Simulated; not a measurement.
System: B chain started as a zigzag.

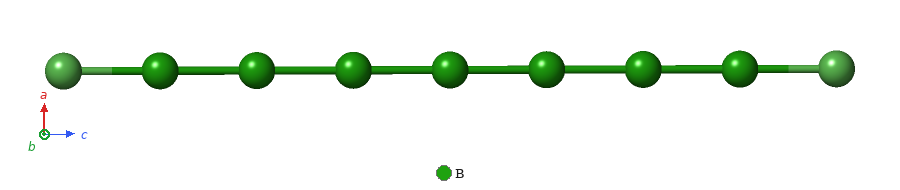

The structure (boron green). 1×1×3 cells are drawn. Some periodic images of atoms are drawn too.

The cell holds 2 atoms: 2 B. Cell: a = 9.000 Å, b = 7.500 Å, c = 3.097 Å, α = 90.0°, β = 90.0°, γ = 90.0°. Vacuum lies along a and b. The structure's axis is c.

```xyz
2
Lattice="9.0000 0.0000 0.0000 0.0000 7.5000 0.0000 0.0000 0.0000 3.0973" Properties=species:S:1:pos:R:3
B     4.5000    3.7500    0.0000
B     4.5000    3.7500    1.5487
```

Method: DFT PBEsol, plane waves, PAW; channels and complex bands of a perfect chain. Run with cutoff 420 eV, 1×1×26 k-mesh, smearing width 0.05 eV.

Give the electronic bands at this level of theory.

An even count of 6 valence electrons could fill 3 bands, but bands overlap in energy here, so the system is a metal. Of the bands kept, 2 cross the Fermi level on this path.

Electronic bands along the path, in eV, zero at the Fermi level:

```
point  band 1  band 2  band 3  band 4  band 5  band 6  band 7
    Γ   -8.06   -2.45   -0.95   -0.94    4.92    6.54    6.88
    Z   -5.82   -5.82    2.77    2.77    2.78    2.78    8.55
```

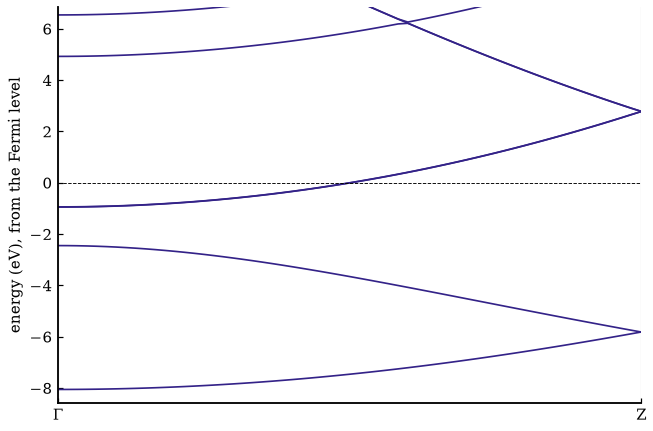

Electronic bands along the path.

Measured cost: 6.5 s on 4 threads of Arm Neoverse V2, shared host (SCF, transmission, bands and DOS, PBEsol, B, 2 atoms, k-mesh 1×1×26, cutoff 420 eV).

[Logs are printed without paths, hosts, clocks, repeated set-up lines and the standing remarks that a program may print on its own settings, such as how far it seeks lower states.]

[Hosts, paths, dates, database ids (printed as entryN), source tags and the programs' standing remarks are cut or masked in the printed files.]
